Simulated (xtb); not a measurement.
**Run report: CH₈NOSi (charge +1), geometry relaxation (part 1 of 4)**

CH₈NOSi, charge +1, computed with GFN1-xTB (xtb 6.7.1).

The geometry comes from this level: GFN2-xTB.

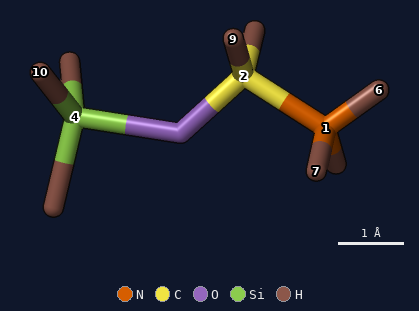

*The structure as given in the input (stick view, seen at a tilt; atoms are numbered from 1 in the order of the input).*

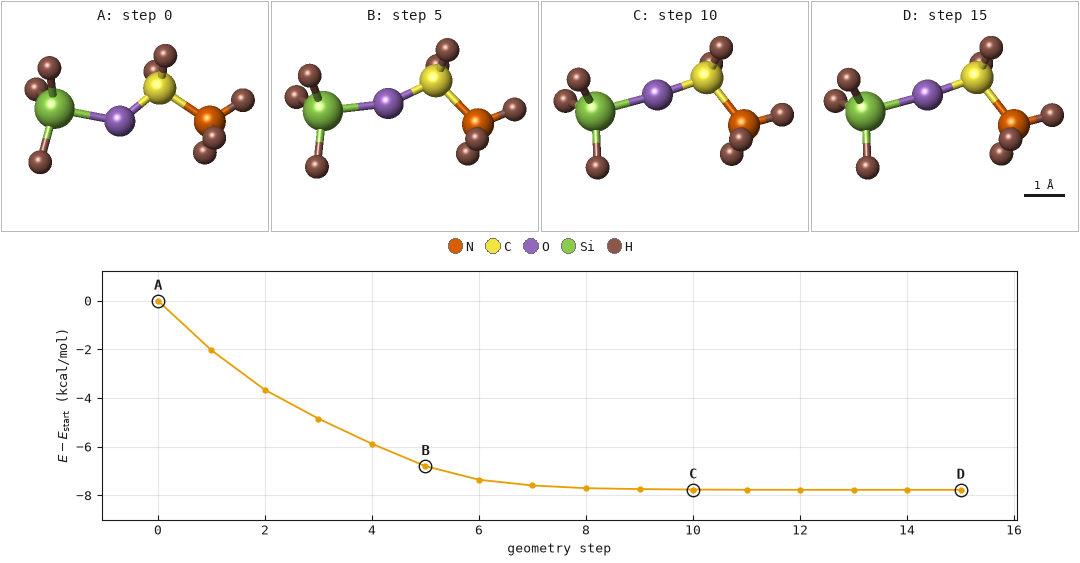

*Frames of the relaxation (ball-and-stick view, seen at a tilt) above the curves, on which the letters mark them (steps are counted from 0).*

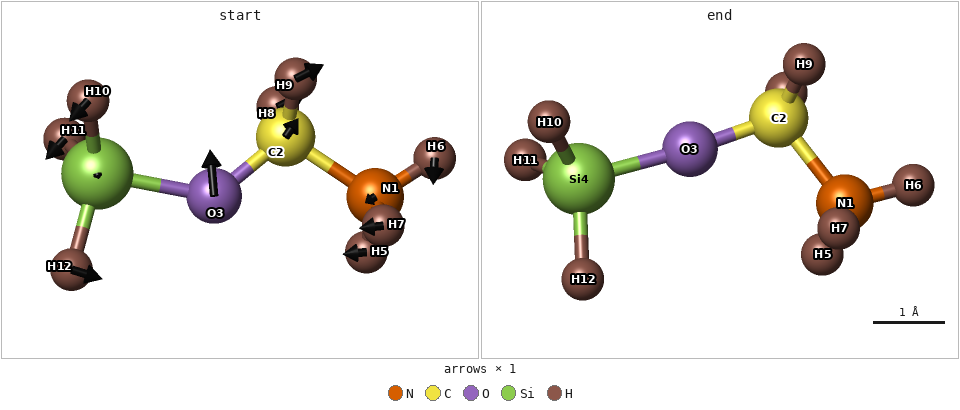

*Before (left) and after (right) the relaxation, at one scale (ball-and-stick view, seen at a tilt). The black arrows give the displacements, at true length.*

The atom that moves furthest after the best rigid fit is O3 (0.68 Å). Largest moves by element: O 0.68 Å, H 0.47 Å, C 0.34 Å, N 0.18 Å, Si 0.08 Å. Distances before and after: O3–Si4 1.683 → 1.654 Å, Si4–H10 1.459 → 1.446 Å, N1–H5 1.030 → 1.018 Å, N1–C2 1.518 → 1.525 Å. Among the angles that change: C2–O3–Si4 129.7° → 175.7°, O3–Si4–H12 95.4° → 104.7°, H10–Si4–H12 117.2° → 112.7°. The energy falls by 7.77 kcal/mol in 15 geometry steps. (Atoms are counted from 1 in the order of the input.)

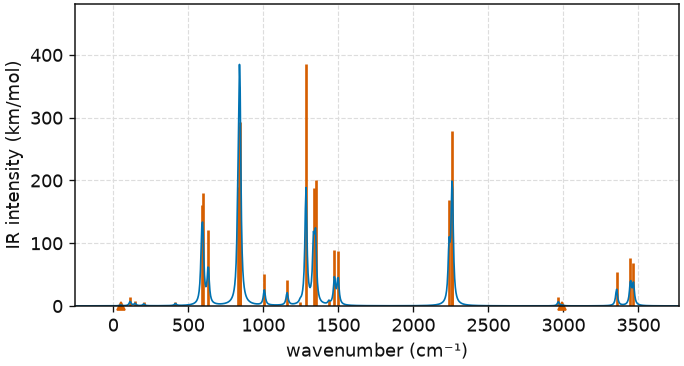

*Harmonic infrared spectrum, unscaled: sticks (degenerate modes added up, dark ones marked on the axis) with a Lorentzian envelope of 16 cm⁻¹ full width, scaled to the tallest stick.*

30 modes from 49 to 3466 cm⁻¹, none imaginary. The strongest line is at 1284 cm⁻¹ (385 km/mol).

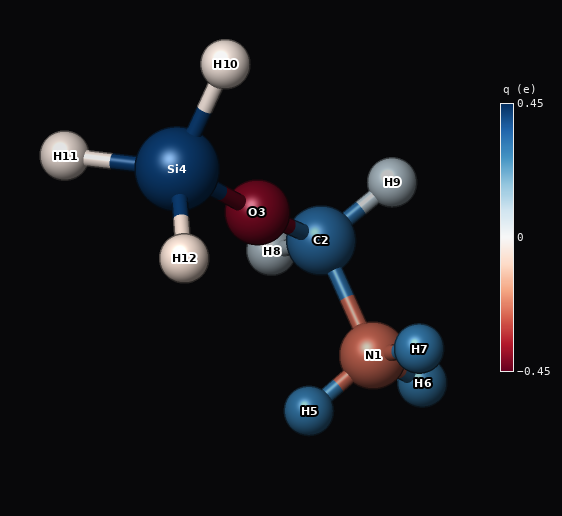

*Mulliken charges, as the colour of each atom (ball-and-stick view, seen at a tilt; atoms are numbered from 1 in the order of the input).*

By element: N −0.25, C +0.32, O −0.41, Si +0.43 and H −0.06 to +0.30 e.

The input and output of the run follow.

Input file (geom.xyz)
```
12
start
N     -1.441230     0.865880     0.809920
C     -0.484550    -0.270620     0.497890
O      0.396680     0.219190    -0.399830
Si     1.700310    -0.537040    -1.149320
H     -1.882380     1.171000    -0.069860
H     -2.163450     0.598220     1.489610
H     -0.895340     1.661600     1.171760
H     -1.079190    -1.105560     0.101210
H     -0.009420    -0.573540     1.441670
H      2.600740    -0.969110    -0.085520
H      1.157790    -1.677120    -1.880890
H      2.100050     0.617090    -1.926640
```

Command:
```bash
xtb -c 1 --ohess vtight --gfn 1 -P 1 -- geom.xyz > out.txt
```

Log
```
* xtb version 6.7.1
   ID    Z sym.   atoms
    1    7 N      1
    2    6 C      2
    3    8 O      3
    4   14 Si     4
    5    1 H      5-12

           -------------------------------------------------
          |                Calculation Setup                |
           -------------------------------------------------

          program call               : xtb -c 1 --ohess vtight --gfn 1 -P 1 -- geom.xyz
          coordinate file            : geom.xyz
          omp threads                :                     1

           -------------------------------------------------
          |                 G F N 1 - x T B                 |
           -------------------------------------------------

      * Hamiltonian:
        H0-scaling (s, p, d)           1.850000    2.250000    2.000000
        zeta-weighting                 0.000000
      * Dispersion:
        s8                             2.400000
        a1                             0.630000
        a2                             5.000000
        s9                             0.000000
      * Repulsion:
        kExp                           1.500000
        rExp                           1.000000
      * Coulomb:
        alpha                          2.000000
        third order                    atomic
        anisotropic                    false
      * Halogen bond correction:
        rad-scale                      1.300000
        damping                        0.440000

          ...................................................
          :                      SETUP                      :
          :.................................................:
          :  # basis functions                  38          :
          :  # atomic orbitals                  37          :
          :  # shells                           25          :
          :  # electrons                        26          :
          :  # halogen bonds                     0          :
          :  max. iterations                   250          :
          :  Hamiltonian                  GFN1-xTB          :
          :  restarted?                      false          :
          :  GBSA solvation                  false          :
          :  PC potential                    false          :
          :  electronic temp.          300.0000000     K    :
          :  accuracy                    1.0000000          :
          :  -> integral cutoff          0.2500000E+02      :
          :  -> integral neglect         0.1000000E-07      :
          :  -> SCF convergence          0.1000000E-05 Eh   :
          :  -> wf. convergence          0.2000000E-04 e    :
          :  Broyden damping             0.4000000          :
          :  net charge                          1          :
          :  unpaired electrons                  0          :
          ...................................................

 iter      E             dE          RMSdq      gap      omega  full diag
   1    -15.8712247 -0.158712E+02  0.623E+00    7.49       0.0  T
   2    -15.9502045 -0.789798E-01  0.342E+00    6.88       1.0  T
   3    -15.9557908 -0.558636E-02  0.107E+00    5.44       1.0  T
   4    -15.9562440 -0.453124E-03  0.122E-01    5.37       1.0  T
   5    -15.9562957 -0.517607E-04  0.393E-02    5.45       1.0  T
   6    -15.9563053 -0.960639E-05  0.233E-02    5.46       1.2  T
   7    -15.9563091 -0.375306E-05  0.274E-03    5.48      10.5  T
   8    -15.9563091 -0.438231E-07  0.113E-03    5.48      25.6  T
   9    -15.9563091 -0.355061E-08  0.953E-05    5.48     302.8  T
  10    -15.9563091 -0.536495E-10  0.233E-05    5.48    1238.9  T

   *** convergence criteria satisfied after 10 iterations ***

         #    Occupation            Energy/Eh            Energy/eV
      -------------------------------------------------------------
         1        2.0000           -1.0660747             -29.0094
       ...           ...                  ...                  ...
         7        2.0000           -0.8011985             -21.8017
         8        2.0000           -0.7854177             -21.3723
         9        2.0000           -0.7332317             -19.9523
        10        2.0000           -0.6901745             -18.7806
        11        2.0000           -0.6777874             -18.4435
        12        2.0000           -0.5956963             -16.2097
        13        2.0000           -0.5954012             -16.2017 (HOMO)
        14                         -0.3938351             -10.7168 (LUMO)
        15                         -0.3512101              -9.5569
        16                         -0.3327217              -9.0538
        17                         -0.3222734              -8.7695
        18                         -0.3172296              -8.6323
       ...                                ...                  ...
        37                          1.2002976              32.6618
      -------------------------------------------------------------
                  HL-Gap            0.2015661 Eh            5.4849 eV
             Fermi-level           -0.4946182 Eh          -13.4592 eV

 SCC (total)                   0 d,  0 h,  0 min,  0.013 sec
 SCC setup                      ...        0 min,  0.000 sec (  0.736%)
 Dispersion                     ...        0 min,  0.000 sec (  0.319%)
 classical contributions        ...        0 min,  0.000 sec (  0.164%)
 integral evaluation            ...        0 min,  0.003 sec ( 22.627%)
 iterations                     ...        0 min,  0.004 sec ( 28.422%)
 molecular gradient             ...        0 min,  0.006 sec ( 46.456%)
 printout                       ...        0 min,  0.000 sec (  1.195%)

         :::::::::::::::::::::::::::::::::::::::::::::::::::::
         ::                     SUMMARY                     ::
         :::::::::::::::::::::::::::::::::::::::::::::::::::::
         :: total energy             -15.823354554831 Eh    ::
         :: gradient norm              0.032748210692 Eh/a0 ::
         :: HOMO-LUMO gap              5.484893232744 eV    ::
         ::.................................................::
         :: SCC energy               -15.956309134410 Eh    ::
         :: -> electrostatic           0.154593910834 Eh    ::
         :: repulsion energy           0.136321755280 Eh    ::
         :: dispersion energy         -0.003367175701 Eh    ::
         :: halogen bond corr.         0.000000000000 Eh    ::
         :: add. restraining           0.000000000000 Eh    ::
         :: total charge               1.000000000000 e     ::
         :::::::::::::::::::::::::::::::::::::::::::::::::::::

      -----------------------------------------------------------
     |                   =====================                   |
     |                        A N C O P T                        |
     |                   =====================                   |
     |               Approximate Normal Coordinate               |
     |                Rational Function Optimizer                |
      -----------------------------------------------------------
      -----------------------------------------------------------
     |                   =====================                   |
     |                        A N C O P T                        |
     |                   =====================                   |
     |               Approximate Normal Coordinate               |
     |                Rational Function Optimizer                |
      -----------------------------------------------------------

          ...................................................
          :                      SETUP                      :
          :.................................................:
          :   optimization level         verytight          :
          :   max. optcycles                   240          :
          :   ANC micro-cycles                  20          :
          :   degrees of freedom                30          :
          :.................................................:
          :   RF solver                   davidson          :
          :   write xtbopt.log                true          :
          :   linear?                        false          :
          :   energy convergence         0.1000000E-06 Eh   :
          :   grad. convergence          0.2000000E-03 Eh/α :
          :   maxmium RF displ.          1.0000000          :
          :   Hlow (freq-cutoff)         0.1000000E-01      :
          :   Hmax (freq-cutoff)         5.0000000          :
          :   S6 in model hess.         20.0000000          :
          ...................................................

generating ANC from exact Hessian ...
Using Lindh-Hessian (1995)
 Shifting diagonal of input Hessian by    7.7698341752506176E-003
 Lowest  eigenvalues of input Hessian
    0.000000    0.000000    0.000000    0.000000    0.000000    0.000000
    0.010000    0.015847    0.017603    0.026048    0.026151    0.032990
    0.037003    0.045509    0.054331    0.067397    0.070165    0.094825
 Highest eigenvalues
    1.137033    1.143180    1.341707    1.379667    1.432065    1.832851

........................................................................
.............................. CYCLE    1 ..............................
........................................................................

 iter      E             dE          RMSdq      gap      omega  full diag
   1    -15.9563091 -0.159563E+02  0.284E-06    5.48       0.0  T
   2    -15.9563091 -0.657252E-13  0.132E-06    5.48   21891.8  T
   3    -15.9563091  0.177636E-13  0.665E-07    5.48   43412.9  T
     SCC iter.                  ...        0 min,  0.001 sec
     gradient                   ...        0 min,  0.006 sec
 * total energy  :   -15.8233546 Eh     change       -0.6584955E-11 Eh
   gradient norm :     0.0327479 Eh/α   predicted     0.0000000E+00 (-100.00%)
   displ. norm   :     0.2901327 α      lambda       -0.4325403E-02
   maximum displ.:     0.1619392 α      in ANC's #4, #6, #8, ...
```

The xtb run behind this (12 atoms in its input) took 1.1 s of wall time on one thread of Intel Xeon Platinum 8259CL (Skylake/Cascade Lake). The host was shared with other jobs, which can slow a run.
